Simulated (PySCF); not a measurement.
# Solver options tried on Zn2

The same problem is solved with other solver options, one edit a run.

The runs use PySCF 2.14.0; each script names its method and basis.

### Step 1. Where the work starts

Zn2: 2 atoms, charge 0, spin multiplicity 1.

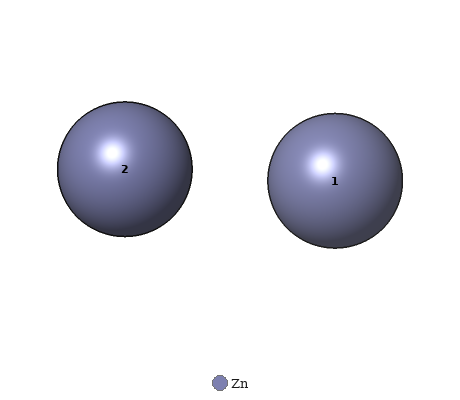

Start geometry, drawn with zinc blue; atoms are numbered from 1 in the order of the file.

### Step 2. The run that the others are compared with

input.py

```python
from pyscf import gto, dft

mol = gto.M(
    atom='Zn 0 0 0; Zn 0 0 2.261',
    basis='6-31g',
    charge=0,
    spin=0,
    symmetry=True,
    verbose=3,
)
mf = dft.UKS(mol, xc='pbe0')
mf.kernel()
mf.analyze()
print('orbital energies (hartree):', [e[max(0, n-3):n+3].round(4) for e, n in zip(mf.mo_energy, mol.nelec)])
```

Started as:

```
OMP_NUM_THREADS=1 python input.py
```

Its log is not repeated here.

In short: E(SCF) = -3557.569009 Eh, μ = 0.00 D.

The bond length is a typed value, not an optimised one.

### Step 3. Point-group symmetry off

Variant 1 changes point-group symmetry: on → off.

input.py, as its differences from that of step 2:

```diff
@@ -7,3 +7,2 @@
     spin=0,
-    symmetry=True,
     verbose=3,
```

Started as:

```
OMP_NUM_THREADS=1 python input.py
```

The program printed:

```text
converged SCF energy = -3557.56900885923  <S^2> = 8.6330942e-12  2S+1 = 1
**** MO energy ****
                             alpha | beta                alpha | beta
MO #1   energy= -347.550982050466  | -347.550982054623  occ= 1 | 1
MO #2   energy= -347.550963352832  | -347.55096335699   occ= 1 | 1
MO #3   energy= -42.310665462438   | -42.3106654506734  occ= 1 | 1
MO #4   energy= -42.3106319729783  | -42.3106319612198  occ= 1 | 1
MO #5   energy= -37.2567437105827  | -37.256743701462   occ= 1 | 1
MO #6   energy= -37.2567395940183  | -37.2567395848935  occ= 1 | 1
MO #7   energy= -37.2551309522632  | -37.255130942743   occ= 1 | 1
MO #8   energy= -37.2551309522632  | -37.255130942743   occ= 1 | 1
MO #9   energy= -37.255123949433   | -37.2551239399054  occ= 1 | 1
MO #10  energy= -37.2551239494329  | -37.2551239399054  occ= 1 | 1
MO #11  energy= -4.82887824827981  | -4.82887824060082  occ= 1 | 1
MO #12  energy= -4.82850642610515  | -4.82850641821831  occ= 1 | 1
MO #13  energy= -3.20778796168976  | -3.20778795032331  occ= 1 | 1
MO #14  energy= -3.20468568975237  | -3.20468567726134  occ= 1 | 1
MO #15  energy= -3.20264858047483  | -3.20264857172589  occ= 1 | 1
MO #16  energy= -3.20264858047481  | -3.20264857172588  occ= 1 | 1
MO #17  energy= -3.20237791642093  | -3.20237790748906  occ= 1 | 1
MO #18  energy= -3.20237791642092  | -3.20237790748906  occ= 1 | 1
MO #19  energy= -0.465995114755361 | -0.465995179871504 occ= 1 | 1
MO #20  energy= -0.446956082236305 | -0.446956086002673 occ= 1 | 1
MO #21  energy= -0.446956082236298 | -0.446956086002669 occ= 1 | 1
MO #22  energy= -0.436502602706797 | -0.436502603076058 occ= 1 | 1
MO #23  energy= -0.436501789851823 | -0.436501790220906 occ= 1 | 1
MO #24  energy= -0.435046316676718 | -0.435046316332643 occ= 1 | 1
MO #25  energy= -0.435045507635564 | -0.435045507291336 occ= 1 | 1
MO #26  energy= -0.431551840270451 | -0.431551806338701 occ= 1 | 1
MO #27  energy= -0.431551840270448 | -0.4315518063387   occ= 1 | 1
MO #28  energy= -0.427103936581096 | -0.427103937047677 occ= 1 | 1
MO #29  energy= -0.315217190510206 | -0.315217591808174 occ= 1 | 1
MO #30  energy= -0.17465309520687  | -0.174652822982278 occ= 1 | 1
MO #31  energy= -0.0564505338187217 | -0.0564505942305038 occ= 0 | 0
MO #32  energy= -0.0564505338187212 | -0.0564505942305024 occ= 0 | 0
MO #33  energy= -0.0307564767767414 | -0.0307563273139264 occ= 0 | 0
MO #34  energy= 0.030250432881691  | 0.0302505124352981 occ= 0 | 0
MO #35  energy= 0.0302504328817244 | 0.0302505124353215 occ= 0 | 0
MO #36  energy= 0.0862590776106362 | 0.0862592201747687 occ= 0 | 0
MO #37  energy= 0.123919374674986  | 0.123919300143766  occ= 0 | 0
MO #38  energy= 0.186587337701541  | 0.186587277120135  occ= 0 | 0
MO #39  energy= 0.186587337701569  | 0.186587277120158  occ= 0 | 0
MO #40  energy= 0.18678977703223   | 0.186789876783912  occ= 0 | 0
MO #41  energy= 0.223884028661957  | 0.223884125119638  occ= 0 | 0
MO #42  energy= 0.258706499427364  | 0.25870649438426   occ= 0 | 0
MO #43  energy= 0.25870649942745   | 0.258706494384332  occ= 0 | 0
MO #44  energy= 0.424823919936472  | 0.4248238508491    occ= 0 | 0
MO #45  energy= 1.98589045597058   | 1.9858903958722    occ= 0 | 0
MO #46  energy= 2.05609865201824   | 2.05609861784721   occ= 0 | 0
MO #47  energy= 2.05609865201827   | 2.05609861784724   occ= 0 | 0
MO #48  energy= 2.10863426028541   | 2.10863422203486   occ= 0 | 0
MO #49  energy= 2.10863575167972   | 2.10863571344258   occ= 0 | 0
MO #50  energy= 2.12103732450011   | 2.12103728880488   occ= 0 | 0
MO #51  energy= 2.12103882670333   | 2.12103879102178   occ= 0 | 0
MO #52  energy= 2.18689841695735   | 2.18689837372542   occ= 0 | 0
MO #53  energy= 2.18689841695737   | 2.18689837372545   occ= 0 | 0
MO #54  energy= 2.45075348503268   | 2.45075342469814   occ= 0 | 0

To work with the spin densities directly, `use mulliken_meta_spin()` only printing them here.

 ** Mulliken spin pop alpha/beta on meta-lowdin orthogonal AOs **
 ** Mulliken Spin Density (per atom)  **
spin density of  0 Zn =     -0.00000
spin density of  1 Zn =      0.00000
 ** Mulliken pop alpha/beta on meta-lowdin orthogonal AOs **
 ** Mulliken atomic charges   ( Nelec_alpha | Nelec_beta ) **
charge of  0Zn =      0.00000  (    15.00000     15.00000 )
charge of  1Zn =     -0.00000  (    15.00000     15.00000 )
Dipole moment(X, Y, Z, Debye):  0.00000,  0.00000, -0.00000
orbital energies (hartree): [array([-0.4271, -0.3152, -0.1747, -0.0565, -0.0565, -0.0308]), array([-0.4271, -0.3152, -0.1747, -0.0565, -0.0565, -0.0308])]
```

It took 4.1 s on 1 thread of Arm Neoverse V1, shared host.

Outcome: E(SCF) = -3557.569009 Eh (no change), μ = 0.00 D.

### Step 4. Damping 0.8

Variant 2 changes damping: none → 0.8.

input.py, as its differences from that of step 2:

```diff
@@ -11,2 +11,4 @@
 mf = dft.UKS(mol, xc='pbe0')
+mf.damp = 0.8
+mf.diis_start_cycle = 8
 mf.kernel()
```

Started as:

```
OMP_NUM_THREADS=1 python input.py
```

The program printed:

```text
converged SCF energy = -3557.56900885923  <S^2> = 1.6093793e-12  2S+1 = 1
TODO: total wave-function symmetry for Dooh
alpha occupancy for each irrep:    A1g E1gx E1gy  A1u E1uy E1ux E2gx E2gy E2uy E2ux
                                     8    3    3    8    3    3    0    0    0    0
beta  occupancy for each irrep:    A1g E1gx E1gy  A1u E1uy E1ux E2gx E2gy E2uy E2ux
                                     8    3    3    8    3    3    0    0    0    0
**** MO energy ****
alpha MO #1 (A1u #1), energy= -347.550982195553 occ= 1
alpha MO #2 (A1g #1), energy= -347.55096349792 occ= 1
alpha MO #3 (A1u #2), energy= -42.3106655951319 occ= 1
alpha MO #4 (A1g #2), energy= -42.3106321056735 occ= 1
alpha MO #5 (A1u #3), energy= -37.2567438480457 occ= 1
alpha MO #6 (A1g #3), energy= -37.2567397314809 occ= 1
alpha MO #7 (E1gx #1), energy= -37.2551310857603 occ= 1
alpha MO #8 (E1gy #1), energy= -37.2551310857603 occ= 1
alpha MO #9 (E1uy #1), energy= -37.2551240829374 occ= 1
alpha MO #10 (E1ux #1), energy= -37.2551240829374 occ= 1
alpha MO #11 (A1g #4), energy= -4.82887834865282 occ= 1
alpha MO #12 (A1u #4), energy= -4.8285065263957 occ= 1
alpha MO #13 (A1g #5), energy= -3.20778806302805 occ= 1
alpha MO #14 (A1u #5), energy= -3.20468579066322 occ= 1
alpha MO #15 (E1uy #2), energy= -3.20264867676582 occ= 1
alpha MO #16 (E1ux #2), energy= -3.20264867676582 occ= 1
alpha MO #17 (E1gx #2), energy= -3.2023780127153 occ= 1
alpha MO #18 (E1gy #2), energy= -3.2023780127153 occ= 1
alpha MO #19 (A1g #6), energy= -0.465995234179434 occ= 1
alpha MO #20 (E1uy #3), energy= -0.446956180059666 occ= 1
alpha MO #21 (E1ux #3), energy= -0.446956180059666 occ= 1
alpha MO #22 (E2gx #1), energy= -0.436501865096457 occ= 1
alpha MO #23 (E2gy #1), energy= -0.436501865096457 occ= 1
alpha MO #24 (E2uy #1), energy= -0.435046425864459 occ= 1
alpha MO #25 (E2ux #1), energy= -0.435046425864459 occ= 1
alpha MO #26 (E1gx #3), energy= -0.431551926983728 occ= 1
alpha MO #27 (E1gy #3), energy= -0.431551926983728 occ= 1
alpha MO #28 (A1u #6), energy= -0.427104033514219 occ= 1
alpha MO #29 (A1g #7), energy= -0.315217363807969 occ= 1
alpha MO #30 (A1u #7), energy= -0.174653042868033 occ= 1
alpha MO #31 (E1uy #4), energy= -0.0564505863566733 occ= 0
alpha MO #32 (E1ux #4), energy= -0.0564505863566733 occ= 0
alpha MO #33 (A1g #8), energy= -0.0307564418202817 occ= 0
alpha MO #34 (E1gx #4), energy= 0.0302504411005433 occ= 0
alpha MO #35 (E1gy #4), energy= 0.0302504411005433 occ= 0
alpha MO #36 (A1u #8), energy= 0.0862591216133621 occ= 0
alpha MO #37 (A1g #9), energy= 0.123919321821765 occ= 0
alpha MO #38 (E1uy #5), energy= 0.186587290336737 occ= 0
alpha MO #39 (E1ux #5), energy= 0.186587290336737 occ= 0
alpha MO #40 (A1g #10), energy= 0.18678979362619 occ= 0
alpha MO #41 (A1u #9), energy= 0.223884043287022 occ= 0
alpha MO #42 (E1gx #5), energy= 0.258706469440693 occ= 0
alpha MO #43 (E1gy #5), energy= 0.258706469440693 occ= 0
alpha MO #44 (A1u #10), energy= 0.424823850943387 occ= 0
alpha MO #45 (A1g #11), energy= 1.98589035615324 occ= 0
alpha MO #46 (E1uy #6), energy= 2.05609856204087 occ= 0
alpha MO #47 (E1ux #6), energy= 2.05609856204087 occ= 0
alpha MO #48 (E2gx #2), energy= 2.10863417900716 occ= 0
alpha MO #49 (E2gy #2), energy= 2.10863417900716 occ= 0
alpha MO #50 (E2uy #2), energy= 2.12103873449218 occ= 0
alpha MO #51 (E2ux #2), energy= 2.12103873449218 occ= 0
alpha MO #52 (E1gx #6), energy= 2.18689831977235 occ= 0
alpha MO #53 (E1gy #6), energy= 2.18689831977235 occ= 0
alpha MO #54 (A1u #11), energy= 2.45075337314311 occ= 0
beta  MO #1 (A1u #1), energy= -347.550982197151 occ= 1
beta  MO #2 (A1g #1), energy= -347.550963499518 occ= 1
beta  MO #3 (A1u #2), energy= -42.3106655895662 occ= 1
beta  MO #4 (A1g #2), energy= -42.3106321001108 occ= 1
beta  MO #5 (A1u #3), energy= -37.2567438438364 occ= 1
beta  MO #6 (A1g #3), energy= -37.2567397272685 occ= 1
beta  MO #7 (E1gx #1), energy= -37.2551310813414 occ= 1
beta  MO #8 (E1gy #1), energy= -37.2551310813414 occ= 1
beta  MO #9 (E1uy #1), energy= -37.255124078515 occ= 1
beta  MO #10 (E1ux #1), energy= -37.255124078515 occ= 1
beta  MO #11 (A1g #4), energy= -4.82887834417914 occ= 1
beta  MO #12 (A1u #4), energy= -4.82850652182271 occ= 1
beta  MO #13 (A1g #5), energy= -3.20778805810535 occ= 1
beta  MO #14 (A1u #5), energy= -3.20468578516894 occ= 1
beta  MO #15 (E1uy #2), energy= -3.20264867166598 occ= 1
beta  MO #16 (E1ux #2), energy= -3.20264867166598 occ= 1
beta  MO #17 (E1gx #2), energy= -3.20237800753741 occ= 1
beta  MO #18 (E1gy #2), energy= -3.20237800753741 occ= 1
beta  MO #19 (A1g #6), energy= -0.465995264533396 occ= 1
beta  MO #20 (E1uy #3), energy= -0.446956181092412 occ= 1
beta  MO #21 (E1ux #3), energy= -0.446956181092412 occ= 1
beta  MO #22 (E2gx #1), energy= -0.436501863554891 occ= 1
beta  MO #23 (E2gy #1), energy= -0.436501863554891 occ= 1
beta  MO #24 (E2uy #1), energy= -0.435046423994416 occ= 1
beta  MO #25 (E2ux #1), energy= -0.435046423994416 occ= 1
beta  MO #26 (E1gx #3), energy= -0.431551910459184 occ= 1
beta  MO #27 (E1gy #3), energy= -0.431551910459184 occ= 1
beta  MO #28 (A1u #6), energy= -0.427104030884752 occ= 1
beta  MO #29 (A1g #7), energy= -0.315217536912487 occ= 1
beta  MO #30 (A1u #7), energy= -0.174652917507302 occ= 1
beta  MO #31 (E1uy #4), energy= -0.0564506105589584 occ= 0
beta  MO #32 (E1ux #4), energy= -0.0564506105589584 occ= 0
beta  MO #33 (A1g #8), energy= -0.0307563867584417 occ= 0
beta  MO #34 (E1gx #4), energy= 0.030250474551599 occ= 0
beta  MO #35 (E1gy #4), energy= 0.030250474551599 occ= 0
beta  MO #36 (A1u #8), energy= 0.0862591745873922 occ= 0
beta  MO #37 (A1g #9), energy= 0.123919290311563 occ= 0
beta  MO #38 (E1uy #5), energy= 0.186587265197867 occ= 0
beta  MO #39 (E1ux #5), energy= 0.186587265197867 occ= 0
beta  MO #40 (A1g #10), energy= 0.186789835934738 occ= 0
beta  MO #41 (A1u #9), energy= 0.223884087711764 occ= 0
beta  MO #42 (E1gx #5), energy= 0.25870646931403 occ= 0
beta  MO #43 (E1gy #5), energy= 0.25870646931403 occ= 0
beta  MO #44 (A1u #10), energy= 0.424823817842597 occ= 0
beta  MO #45 (A1g #11), energy= 1.98589033216324 occ= 0
beta  MO #46 (E1uy #6), energy= 2.05609854975731 occ= 0
beta  MO #47 (E1ux #6), energy= 2.05609854975731 occ= 0
beta  MO #48 (E2gx #2), energy= 2.10863416598196 occ= 0
beta  MO #49 (E2gy #2), energy= 2.10863416598196 occ= 0
beta  MO #50 (E2uy #2), energy= 2.12103872268157 occ= 0
beta  MO #51 (E2ux #2), energy= 2.12103872268157 occ= 0
beta  MO #52 (E1gx #6), energy= 2.18689830380872 occ= 0
beta  MO #53 (E1gy #6), energy= 2.18689830380872 occ= 0
beta  MO #54 (A1u #11), energy= 2.45075334879953 occ= 0
 ** Mulliken pop alpha/beta on meta-lowdin orthogonal AOs **
 ** Mulliken atomic charges   ( Nelec_alpha | Nelec_beta ) **
charge of  0Zn =     -0.00000  (    15.00000     15.00000 )
charge of  1Zn =     -0.00000  (    15.00000     15.00000 )
Dipole moment(X, Y, Z, Debye):  0.00000,  0.00000,  0.00000
orbital energies (hartree): [array([-0.4271, -0.3152, -0.1747, -0.0565, -0.0565, -0.0308]), array([-0.4271, -0.3152, -0.1747, -0.0565, -0.0565, -0.0308])]
```

Wall time 5.7 s (1 thread of Arm Neoverse V1, shared host).

Result: E(SCF) = -3557.569009 Eh (no change), μ = 0.00 D.

The script also starts DIIS later, which adds to the count of cycles.

### Step 5. Smearing width 0.2 hartree

Variant 3 changes smearing width: none → 0.2 hartree.

input.py, as its differences from that of step 2:

```diff
@@ -1,2 +1,2 @@
-from pyscf import gto, dft
+from pyscf import gto, dft, scf
 
@@ -11,2 +11,3 @@
 mf = dft.UKS(mol, xc='pbe0')
+mf = scf.addons.smearing_(mf, sigma=0.2, method='fermi')
 mf.kernel()
```

Started as:

```
OMP_NUM_THREADS=1 python input.py
```

The program printed:

```text
converged SCF energy = -3555.90460919357  <S^2> = 3.5527137e-14  2S+1 = 1
TODO: total wave-function symmetry for Dooh
alpha occupancy for each irrep:    A1g E1gx E1gy  A1u E1uy E1ux E2gx E2gy E2uy E2ux
                                    13    6    6   13    6    6    0    0    0    0
beta  occupancy for each irrep:    A1g E1gx E1gy  A1u E1uy E1ux E2gx E2gy E2uy E2ux
                                    13    6    6   13    6    6    0    0    0    0
**** MO energy ****
alpha MO #1 (A1u #1), energy= -348.102397131772 occ= 1
alpha MO #2 (A1g #1), energy= -348.102378413387 occ= 1
alpha MO #3 (A1u #2), energy= -42.8692517701418 occ= 1
alpha MO #4 (A1g #2), energy= -42.8692188487616 occ= 1
alpha MO #5 (A1u #3), energy= -37.8144475284692 occ= 1
alpha MO #6 (A1g #3), energy= -37.8144441508861 occ= 1
alpha MO #7 (E1gx #1), energy= -37.8137413402428 occ= 1
alpha MO #8 (E1gy #1), energy= -37.8137413402428 occ= 1
alpha MO #9 (E1uy #1), energy= -37.8137345480458 occ= 1
alpha MO #10 (E1ux #1), energy= -37.8137345480458 occ= 1
alpha MO #11 (A1g #4), energy= -5.3350124833755 occ= 1
alpha MO #12 (A1u #4), energy= -5.33470860072769 occ= 1
alpha MO #13 (A1g #5), energy= -3.706810705054 occ= 1
alpha MO #14 (A1u #5), energy= -3.70418940297705 occ= 1
alpha MO #15 (E1uy #2), energy= -3.70019967240017 occ= 1
alpha MO #16 (E1ux #2), energy= -3.70019967240017 occ= 1
alpha MO #17 (E1gx #2), energy= -3.70001599493084 occ= 1
alpha MO #18 (E1gy #2), energy= -3.70001599493084 occ= 1
alpha MO #19 (A1g #6), energy= -0.920038394214546 occ= 0.926683
alpha MO #20 (E1uy #3), energy= -0.903737950918788 occ= 0.920949
alpha MO #21 (E1ux #3), energy= -0.903737950918788 occ= 0.920949
alpha MO #22 (E2gx #1), energy= -0.892222936803195 occ= 0.916655
alpha MO #23 (E2gy #1), energy= -0.892222936803195 occ= 0.916655
alpha MO #24 (E1gx #3), energy= -0.891296525508148 occ= 0.9163
alpha MO #25 (E1gy #3), energy= -0.891296525508148 occ= 0.9163
alpha MO #26 (E2uy #1), energy= -0.891038991402137 occ= 0.916201
alpha MO #27 (E2ux #1), energy= -0.891038991402137 occ= 0.916201
alpha MO #28 (A1u #6), energy= -0.886442614278974 occ= 0.91442
alpha MO #29 (A1g #7), energy= -0.520596675515507 occ= 0.631721
alpha MO #30 (A1u #7), energy= -0.323228526498738 occ= 0.390019
alpha MO #31 (E1uy #4), energy= -0.209193362249826 occ= 0.265532
alpha MO #32 (E1ux #4), energy= -0.209193362249826 occ= 0.265532
alpha MO #33 (A1g #8), energy= -0.184060014161504 occ= 0.241756
alpha MO #34 (E1gx #4), energy= -0.0886756839333551 occ= 0.165205
alpha MO #35 (E1gy #4), energy= -0.0886756839333551 occ= 0.165205
alpha MO #36 (A1u #8), energy= 0.00115953353677245 occ= 0.112129
alpha MO #37 (A1g #9), energy= 0.0157861654864981 occ= 0.105052
alpha MO #38 (E1uy #5), energy= 0.0702658509959948 occ= 0.0820582
alpha MO #39 (E1ux #5), energy= 0.0702658509959948 occ= 0.0820582
alpha MO #40 (A1g #10), energy= 0.070496556923979 occ= 0.0819714
alpha MO #41 (A1u #9), energy= 0.122250540182087 occ= 0.0644872
alpha MO #42 (E1gx #5), energy= 0.125793667887435 occ= 0.0634266
alpha MO #43 (E1gy #5), energy= 0.125793667887435 occ= 0.0634266
alpha MO #44 (A1u #10), energy= 0.228773884495259 occ= 0.038894
alpha MO #45 (A1g #11), energy= 1.61029677767819 occ= 4.0472e-05
alpha MO #46 (E1uy #6), energy= 1.68216310338867 occ= 2.82556e-05
alpha MO #47 (E1ux #6), energy= 1.68216310338867 occ= 2.82556e-05
alpha MO #48 (E2gx #2), energy= 1.74176774142324 occ= 2.09738e-05
alpha MO #49 (E2gy #2), energy= 1.74176774142324 occ= 2.09738e-05
alpha MO #50 (E2uy #2), energy= 1.7544064350357 occ= 1.96894e-05
alpha MO #51 (E2ux #2), energy= 1.7544064350357 occ= 1.96894e-05
alpha MO #52 (E1gx #6), energy= 1.81287771338491 occ= 1.46983e-05
alpha MO #53 (E1gy #6), energy= 1.81287771338491 occ= 1.46983e-05
alpha MO #54 (A1u #11), energy= 2.07056124989051 occ= 4.05246e-06
beta  MO #1 (A1u #1), energy= -348.102397131782 occ= 1
beta  MO #2 (A1g #1), energy= -348.102378413396 occ= 1
beta  MO #3 (A1u #2), energy= -42.8692517701433 occ= 1
beta  MO #4 (A1g #2), energy= -42.869218848763 occ= 1
beta  MO #5 (A1u #3), energy= -37.8144475284777 occ= 1
beta  MO #6 (A1g #3), energy= -37.8144441508945 occ= 1
beta  MO #7 (E1gx #1), energy= -37.813741340242 occ= 1
beta  MO #8 (E1gy #1), energy= -37.813741340242 occ= 1
beta  MO #9 (E1uy #1), energy= -37.8137345480449 occ= 1
beta  MO #10 (E1ux #1), energy= -37.8137345480449 occ= 1
beta  MO #11 (A1g #4), energy= -5.33501248341976 occ= 1
beta  MO #12 (A1u #4), energy= -5.33470860077189 occ= 1
beta  MO #13 (A1g #5), energy= -3.70681070511861 occ= 1
beta  MO #14 (A1u #5), energy= -3.70418940304096 occ= 1
beta  MO #15 (E1uy #2), energy= -3.70019967243828 occ= 1
beta  MO #16 (E1ux #2), energy= -3.70019967243828 occ= 1
beta  MO #17 (E1gx #2), energy= -3.70001599496871 occ= 1
beta  MO #18 (E1gy #2), energy= -3.70001599496871 occ= 1
beta  MO #19 (A1g #6), energy= -0.920038394337432 occ= 0.926683
beta  MO #20 (E1uy #3), energy= -0.90373795101321 occ= 0.920949
beta  MO #21 (E1ux #3), energy= -0.90373795101321 occ= 0.920949
beta  MO #22 (E2gx #1), energy= -0.892222936867928 occ= 0.916655
beta  MO #23 (E2gy #1), energy= -0.892222936867928 occ= 0.916655
beta  MO #24 (E1gx #3), energy= -0.891296525596807 occ= 0.9163
beta  MO #25 (E1gy #3), energy= -0.891296525596807 occ= 0.9163
beta  MO #26 (E2uy #1), energy= -0.891038991466239 occ= 0.916201
beta  MO #27 (E2ux #1), energy= -0.891038991466239 occ= 0.916201
beta  MO #28 (A1u #6), energy= -0.886442614395626 occ= 0.91442
beta  MO #29 (A1g #7), energy= -0.520596676139624 occ= 0.631721
beta  MO #30 (A1u #7), energy= -0.323228526950231 occ= 0.390019
beta  MO #31 (E1uy #4), energy= -0.209193362584419 occ= 0.265532
beta  MO #32 (E1ux #4), energy= -0.209193362584419 occ= 0.265532
beta  MO #33 (A1g #8), energy= -0.184060014501639 occ= 0.241756
beta  MO #34 (E1gx #4), energy= -0.0886756841788838 occ= 0.165205
beta  MO #35 (E1gy #4), energy= -0.0886756841788838 occ= 0.165205
beta  MO #36 (A1u #8), energy= 0.00115953344824105 occ= 0.112129
beta  MO #37 (A1g #9), energy= 0.0157861653957763 occ= 0.105052
beta  MO #38 (E1uy #5), energy= 0.0702658509080107 occ= 0.0820582
beta  MO #39 (E1ux #5), energy= 0.0702658509080107 occ= 0.0820582
beta  MO #40 (A1g #10), energy= 0.0704965568512788 occ= 0.0819714
beta  MO #41 (A1u #9), energy= 0.122250540082351 occ= 0.0644872
beta  MO #42 (E1gx #5), energy= 0.125793667780382 occ= 0.0634266
beta  MO #43 (E1gy #5), energy= 0.125793667780382 occ= 0.0634266
beta  MO #44 (A1u #10), energy= 0.228773884318072 occ= 0.038894
beta  MO #45 (A1g #11), energy= 1.61029677750672 occ= 4.0472e-05
beta  MO #46 (E1uy #6), energy= 1.68216310322436 occ= 2.82556e-05
beta  MO #47 (E1ux #6), energy= 1.68216310322436 occ= 2.82556e-05
beta  MO #48 (E2gx #2), energy= 1.74176774126648 occ= 2.09738e-05
beta  MO #49 (E2gy #2), energy= 1.74176774126648 occ= 2.09738e-05
beta  MO #50 (E2uy #2), energy= 1.75440643488071 occ= 1.96894e-05
beta  MO #51 (E2ux #2), energy= 1.75440643488071 occ= 1.96894e-05
beta  MO #52 (E1gx #6), energy= 1.81287771323102 occ= 1.46983e-05
beta  MO #53 (E1gy #6), energy= 1.81287771323102 occ= 1.46983e-05
beta  MO #54 (A1u #11), energy= 2.07056124974384 occ= 4.05246e-06
 ** Mulliken pop alpha/beta on meta-lowdin orthogonal AOs **
 ** Mulliken atomic charges   ( Nelec_alpha | Nelec_beta ) **
charge of  0Zn =     -0.00000  (    15.00000     15.00000 )
charge of  1Zn =     -0.00000  (    15.00000     15.00000 )
Dipole moment(X, Y, Z, Debye):  0.00000,  0.00000,  0.00000
orbital energies (hartree): [array([-0.8864, -0.5206, -0.3232, -0.2092, -0.2092, -0.1841]), array([-0.8864, -0.5206, -0.3232, -0.2092, -0.2092, -0.1841])]
```

Wall time 9.1 s (1 thread of Arm Neoverse V1, shared host).

The smearing width (0.2 hartree) was meant as a poor choice, so the numbers below may not describe Zn2 as the base run means it. Outcome: E(SCF) = -3555.904609 Eh, μ = 0.00 D.

The energy is that at the smeared occupations, without the entropy term.

(Part 1 of 2 ends here.)
